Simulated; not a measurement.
# Pt: one cell under several functionals, part 2 of 2

Aim: hold the geometry of Pt and change the functional (LDA, PBEsol, r²SCAN), with LAPW and PAW, to see how pressure and electronic structure move. Some runs scale the volume too.

Several functionals; a cell built from a prototype (sc type), not taken from measurement.

## (7) PBEsol, PAW, volume × 0.96

Contents of input.yaml:

```yaml
crystal:
  lattice:
    - [2.5894708141, 0.0, 0.0]
    - [0.0, 2.5894708141, 0.0]
    - [0.0, 0.0, 2.5894708141]
  atoms:
    - { symbol: Pt, position: [0.0, 0.0, 0.0] }
kpoints:
  mp_grid: { grid: [12, 12, 12] }
scf:
  occupations: { method: fermi_dirac, width: 0.08 }
hamiltonian:
  xc: pbesol
  pseudopotentials: { kind: paw }
output:
  forces: true
  stress: true
  eigenvalues: true
  efg: { contact_densities: true }
  write_density: true
  write_potential: true
  elf: true
  volumetric_format: npy
```

Started as:

```sh
> dft run input.yaml --threads 1 --pin off --max-ram 2048MiB --backend cpu --events-out ev --progress --plain --runs-dir out
```

Log, shortened:

```text
Pt: output.efg is read without spin–orbit coupling, which moves field gradients at and beside such atoms by some per cent and up to a factor of two; PAW files take it under magnetization.noncollinear and magnetization.spin_orbit
[...]
Pseudopotentials: kind: paw
Pseudopotential: Pt, paw, valence charge 18, recommended cutoff 420 eV (normal)
Functional definition: PBEsol
[...]
Crystal: 1 atoms, lattice volume = 17.363 Å³
Basis set: ecut = 420 eV, 341 PW (Γ), exchange–correlation on 36×36×36 points (8 copies of the dense FFT grid, shifted against one another)
Bands: 13, of which v1, the nominal top of the filled ones, is band 9 counted from 1 (8 counted from 0)
Symmetry: 48 space group operations
Space group: Pm-3m (ITA 221), of the structure as read, at distance tolerance 2.6e-5 Å
k-points: 84 of 1728
[...]
SCF converged after 6 iterations
Free energy (F): -12383.298276 eV
[...]
E sigma→0 (E₀):  -12383.285045 eV
Entropy (-TS):   -0.026462 eV (-26.462 meV/atom)
Fermi energy:    19.124516 eV
[...]
--- Forces (eV/Å), atoms counted from 1 ---
  atom   1  Pt    -0.00000000    -0.00000000     0.00000000
[...]
--- Stress (GPa, compression-positive) ---
       -0.427084       0.000000       0.000000
        0.000000      -0.427084       0.000000
        0.000000       0.000000      -0.427084
  P = ⅓ Tr σ = -0.4271 GPa (-4.271 kbar)
--- PAW observables at the nuclei: V_zz in 10²¹ V/m², potentials from the cell's mean, atoms counted from 1 ---
  atom   1  Pt V_zz =    +0.000000   η = 0.0000   by run symmetry: forbidden
            electrostatic potential = -16124.678225 V   contact ρ = 12069463.189514 e/Å³
--- Band table (eV; the first three rows and the last of 84) ---
  k-point 0: bands = ["-79.0623", "-32.9946", "-32.9946", "-32.9946", "10.3609", "13.1936", "13.1936", "19.5152", "19.5152", "19.5152", "34.5044", "34.5044", "34.5044"]
[...]
```

Run time: 3.5 s. Hardware: 1 thread, shared host.

This run gives: pressure -0.43 GPa; no gap.

## (8) r²SCAN, LAPW

Contents of input.yaml:

```yaml
crystal:
  lattice:
    - [2.6249474255, 0.0, 0.0]
    - [0.0, 2.6249474255, 0.0]
    - [0.0, 0.0, 2.6249474255]
  atoms:
    - { symbol: Pt, position: [0.0, 0.0, 0.0] }
kpoints:
  mp_grid: { grid: [12, 12, 12] }
  band_path:
    path:
      - [0.0, 0.0, 0.0]
      - [0.0, 0.5, 0.0]
      - [0.5, 0.5, 0.0]
      - [0.0, 0.0, 0.0]
      - [0.5, 0.5, 0.5]
      - [0.0, 0.5, 0.0]
      - [0.5, 0.5, 0.5]
      - [0.5, 0.5, 0.0]
    npoints: 5
scf:
  occupations: { method: fermi_dirac, width: 0.08 }
hamiltonian:
  xc: r2scan
  pseudopotentials: { kind: all_electron, lapw: { basis_error: 0.00025 } }
output:
  forces: true
  stress: true
  eigenvalues: true
```

Started as:

```sh
> dft run input.yaml --threads 1 --pin off --max-ram 2048MiB --backend cpu --events-out ev --progress --plain --runs-dir out
```

Log, shortened:

```text
LAPW: plane waves up to 9.645 Å⁻¹, error target 2.5e-4 eV per atom; small_component_spin mean_spin; Pt in spheres of 1.312 Å, 48 of its electrons in bands, Dirac shells []
[...]
[... 2 set-up lines as earlier in the session ...]
Functional definition: r2SCAN
[...]
Crystal: 1 atoms, lattice volume = 18.087 Å³
Basis set: ecut = 354.40907271359555 eV, 257 PW (Γ), exchange–correlation at level 3
Bands: 29, of which v1, the nominal top of the filled ones, is band 24 counted from 1 (23 counted from 0)
[... 2 set-up lines as earlier in the session ...]
k-points: 84 of 1728
[...]
SCF iter   1: F=—  HF=-501014.846735 eV  |F-HF|=—  |Δ(HF+E_count)|=         —  Δρ=2.40e-2  dr2=8.51e-2  dr2_τ=2.06e0  ethr=1.76e-4  ⟨swp⟩=3.0  Hψ=14987  notcnv=0
[...]
the basis was enlarged: its passes take 6.9 MiB over the memory plan, 1 of 1 planned eigensolver slots
[...]
SCF iter   7: F=-501014.732943 eV  HF=-501014.732943 eV  |F-HF|=3.96e-9  |Δ(HF+E_count)|=   3.95e-8  Δρ=3.93e-6  dr2=1.06e-9  dr2_τ=7.56e-8  ethr=2.44e-10  ⟨swp⟩=3.0  Hψ=7321  notcnv=0
[...]
NSCF: frozen V_eff on 36 k-points
SCF converged after 7 iterations
Free energy (F): -501014.732943 eV
[...]
E sigma→0 (E₀):  -501014.719385 eV
Entropy (-TS):   -0.027116 eV (-27.116 meV/atom)
Fermi energy:    22.568086 eV
[...]
--- Forces (eV/Å), atoms counted from 1 ---
  atom   1  Pt    -0.00000000     0.00000000    -0.00000000
[...]
--- Stress (GPa, compression-positive) ---
       -4.655115      -0.000000       0.000000
       -0.000000      -4.655115       0.000000
        0.000000       0.000000      -4.655115
  P = ⅓ Tr σ = -4.6551 GPa (-46.551 kbar)
--- Band table (eV; the first three rows and the last of 84) ---
[...]
```

Wall time 25 s (1 thread, shared host).

Result: pressure -4.66 GPa; no gap.

## (9) r²SCAN, PAW

Changes to input.yaml since step 8:

```diff
@@ -24,3 +24,3 @@
   xc: r2scan
-  pseudopotentials: { kind: all_electron, lapw: { basis_error: 0.00025 } }
+  pseudopotentials: { kind: paw }
 output:
@@ -29 +29,2 @@
   eigenvalues: true
+  efg: { contact_densities: true }
```

Started as:

```sh
> dft run input.yaml --threads 1 --pin off --max-ram 2048MiB --backend cpu --events-out ev --progress --plain --runs-dir out
```

Log, shortened:

```text
Pt: output.efg is read without spin–orbit coupling, which moves field gradients at and beside such atoms by some per cent and up to a factor of two; PAW files take it under magnetization.noncollinear and magnetization.spin_orbit
[...]
[... 1 set-up line as earlier in the session ...]
Pseudopotential: Pt, paw, valence charge 18, recommended cutoff 500 eV (meta_gga)
[... 1 set-up line as earlier in the session ...]
[...]
Crystal: 1 atoms, lattice volume = 18.087 Å³
Basis set: ecut = 500 eV, 461 PW (Γ), exchange–correlation on 80×80×80 points (64 copies of the dense FFT grid, shifted against one another)
Bands: 13, of which v1, the nominal top of the filled ones, is band 9 counted from 1 (8 counted from 0)
[... 2 set-up lines as earlier in the session ...]
k-points: 84 of 1728
[...]
NSCF: frozen V_eff on 36 k-points
SCF converged after 6 iterations
Free energy (F): -12536.367990 eV
[...]
E sigma→0 (E₀):  -12536.354432 eV
Entropy (-TS):   -0.027116 eV (-27.116 meV/atom)
Fermi energy:    17.992140 eV
[...]
--- Forces (eV/Å), atoms counted from 1 ---
  atom   1  Pt     0.00000000     0.00000000     0.00000000
[...]
--- Stress (GPa, compression-positive) ---
       -4.698991       0.000000      -0.000000
        0.000000      -4.698991       0.000000
        0.000000       0.000000      -4.698991
  P = ⅓ Tr σ = -4.6990 GPa (-46.990 kbar)
--- PAW observables at the nuclei: V_zz in 10²¹ V/m², potentials from the cell's mean, atoms counted from 1 ---
  atom   1  Pt V_zz =    -0.000000   η = 0.0000   by run symmetry: forbidden
            electrostatic potential = -16123.835932 V   contact ρ = 12079263.744150 e/Å³
--- Band table (eV; the first three rows and the last of 84) ---
  k-point 0: bands = ["-82.0234", "-35.4111", "-35.4111", "-35.4111", "9.5468", "12.2529", "12.2529", "18.2934", "18.2934", "18.2934", "33.9160", "33.9160", "33.9160"]
[...]
```

Run time: 5.2 s. Hardware: 1 thread, shared host.

Read from it: pressure -4.70 GPa; no gap.

## (10) r²SCAN, LAPW, volume × 1.04

Contents of input.yaml:

```yaml
crystal:
  lattice:
    - [2.6594901687, 0.0, 0.0]
    - [0.0, 2.6594901687, 0.0]
    - [0.0, 0.0, 2.6594901687]
  atoms:
    - { symbol: Pt, position: [0.0, 0.0, 0.0] }
kpoints:
  mp_grid: { grid: [12, 12, 12] }
scf:
  occupations: { method: fermi_dirac, width: 0.08 }
hamiltonian:
  xc: r2scan
  pseudopotentials: { kind: all_electron, lapw: { basis_error: 0.00025 } }
output:
  forces: true
  stress: true
  eigenvalues: true
```

Started as:

```sh
> dft run input.yaml --threads 1 --pin off --max-ram 2048MiB --backend cpu --events-out ev --progress --plain --runs-dir out
```

Log, shortened:

```text
LAPW: plane waves up to 9.496 Å⁻¹, error target 2.5e-4 eV per atom; small_component_spin mean_spin; Pt in spheres of 1.330 Å, 48 of its electrons in bands, Dirac shells []
[...]
[... 3 set-up lines as earlier in the session ...]
[...]
Crystal: 1 atoms, lattice volume = 18.810 Å³
Basis set: ecut = 343.5351120731461 eV, 257 PW (Γ), exchange–correlation at level 3
Bands: 29, of which v1, the nominal top of the filled ones, is band 24 counted from 1 (23 counted from 0)
[... 1 set-up line as earlier in the session ...]
Space group: Pm-3m (ITA 221), of the structure as read, at distance tolerance 2.7e-5 Å
k-points: 84 of 1728
[...]
SCF iter   1: F=—  HF=-501014.810751 eV  |F-HF|=—  |Δ(HF+E_count)|=         —  Δρ=2.29e-2  dr2=8.35e-2  dr2_τ=2.06e0  ethr=1.73e-4  ⟨swp⟩=3.0  Hψ=14972  notcnv=0
[...]
the basis was enlarged: its passes take 6.5 MiB over the memory plan, 1 of 1 planned eigensolver slots
[...]
SCF iter   7: F=-501014.696970 eV  HF=-501014.696970 eV  |F-HF|=3.61e-9  |Δ(HF+E_count)|=   8.85e-9  Δρ=3.80e-6  dr2=1.08e-9  dr2_τ=6.44e-8  ethr=2.74e-10  ⟨swp⟩=3.0  Hψ=7249  notcnv=0
[...]
SCF converged after 7 iterations
Free energy (F): -501014.696970 eV
[...]
E sigma→0 (E₀):  -501014.682496 eV
Entropy (-TS):   -0.028948 eV (-28.948 meV/atom)
Fermi energy:    21.409190 eV
[...]
--- Forces (eV/Å), atoms counted from 1 ---
  atom   1  Pt    -0.00000000     0.00000000     0.00000000
[...]
--- Stress (GPa, compression-positive) ---
      -10.988291      -0.000000       0.000000
       -0.000000     -10.988291       0.000000
        0.000000       0.000000     -10.988291
  P = ⅓ Tr σ = -10.9883 GPa (-109.883 kbar)
--- Band table (eV; the first three rows and the last of 84) ---
[...]
```

It took 21 s on 1 thread, shared host.

In short: pressure -10.99 GPa; no gap.

## (11) r²SCAN, PAW, volume × 1.04

Changes to input.yaml since step 10:

```diff
@@ -13,3 +13,3 @@
   xc: r2scan
-  pseudopotentials: { kind: all_electron, lapw: { basis_error: 0.00025 } }
+  pseudopotentials: { kind: paw }
 output:
@@ -18 +18,2 @@
   eigenvalues: true
+  efg: { contact_densities: true }
```

Started as:

```sh
> dft run input.yaml --threads 1 --pin off --max-ram 2048MiB --backend cpu --events-out ev --progress --plain --runs-dir out
```

Log, shortened:

```text
Pt: output.efg is read without spin–orbit coupling, which moves field gradients at and beside such atoms by some per cent and up to a factor of two; PAW files take it under magnetization.noncollinear and magnetization.spin_orbit
[...]
[... 3 set-up lines as earlier in the session ...]
[...]
Crystal: 1 atoms, lattice volume = 18.810 Å³
Basis set: ecut = 500 eV, 461 PW (Γ), exchange–correlation on 80×80×80 points (64 copies of the dense FFT grid, shifted against one another)
Bands: 13, of which v1, the nominal top of the filled ones, is band 9 counted from 1 (8 counted from 0)
[... 2 set-up lines as earlier in the session ...]
k-points: 84 of 1728
[...]
SCF converged after 6 iterations
Free energy (F): -12536.331833 eV
[...]
E sigma→0 (E₀):  -12536.317359 eV
Entropy (-TS):   -0.028949 eV (-28.949 meV/atom)
Fermi energy:    17.009715 eV
[...]
--- Forces (eV/Å), atoms counted from 1 ---
  atom   1  Pt    -0.00000000    -0.00000000    -0.00000000
[...]
--- Stress (GPa, compression-positive) ---
      -11.026416      -0.000000       0.000000
        0.000000     -11.026416       0.000000
        0.000000       0.000000     -11.026416
  P = ⅓ Tr σ = -11.0264 GPa (-110.264 kbar)
--- PAW observables at the nuclei: V_zz in 10²¹ V/m², potentials from the cell's mean, atoms counted from 1 ---
  atom   1  Pt V_zz =    +0.000000   η = 0.0000   by run symmetry: forbidden
            electrostatic potential = -16122.737293 V   contact ρ = 12079241.684524 e/Å³
--- Band table (eV; the first three rows and the last of 84) ---
  k-point 0: bands = ["-82.8870", "-36.2986", "-36.2986", "-36.2986", "8.9220", "11.5977", "11.5977", "17.2770", "17.2770", "17.2770", "32.7023", "32.7023", "32.7023"]
[...]
```

Wall time 3.9 s (1 thread, shared host).

In short: pressure -11.03 GPa; no gap.

## (12) Functionals side by side

| run | pressure (GPa) | SCF cycles, all passes |
| --- | --- | --- |
| LDA, LAPW | -12.58 | 6 |
| LDA, PAW | -12.59 | 6 |
| PBEsol, LAPW | -8.30 | 6 |
| PBEsol, PAW | -8.30 | 6 |
| PBEsol, LAPW, volume × 0.96 | -0.43 | 6 |
| PBEsol, PAW, volume × 0.96 | -0.43 | 6 |
| r²SCAN, LAPW | -4.66 | 7 |
| r²SCAN, PAW | -4.70 | 6 |
| r²SCAN, LAPW, volume × 1.04 | -10.99 | 7 |
| r²SCAN, PAW, volume × 1.04 | -11.03 | 6 |

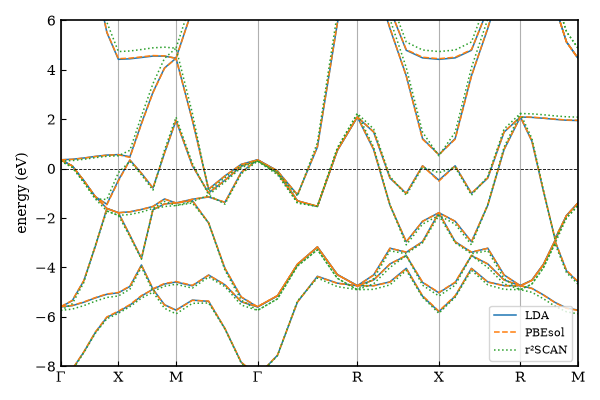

Bands of 3 runs (LDA; PBEsol; r²SCAN) drawn together, counted from each run's Fermi level.

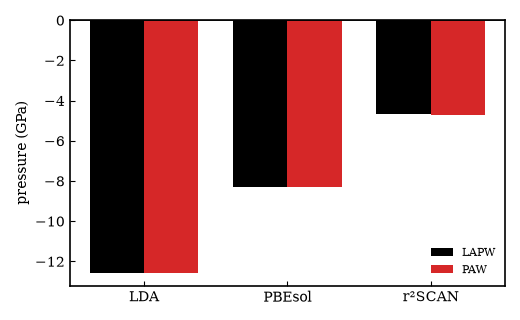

Pressure at the given cell by functional.

## (13) What came out

The summary covers parts 1 to 2.

| quantity | value |
| --- | --- |
| pressure, LDA (LAPW) | -12.58 GPa |
| pressure, PBEsol (LAPW) | -8.30 GPa |
| pressure, r²SCAN (LAPW) | -4.66 GPa |
| pressure, PBEsol, LAPW, volume × 0.96 | -0.43 GPa |
| pressure, r²SCAN, LAPW, volume × 1.04 | -10.99 GPa |

In words: LAPW pressures run LDA (-12.6 GPa) < PBEsol (-8.3 GPa) < r²SCAN (-4.7 GPa); a lower pressure means a smaller equilibrium volume. A straight line through the two PBEsol volumes puts zero pressure near 17.32 Å³/atom. Over the pairs set side by side here (LDA, PBEsol, PBEsol, r²SCAN, r²SCAN), PAW stays within 0.04 GPa of LAPW. Spin-orbit coupling is left out, though the cell holds Pt; in elements this heavy it can shift bands and gaps by tenths of an eV.
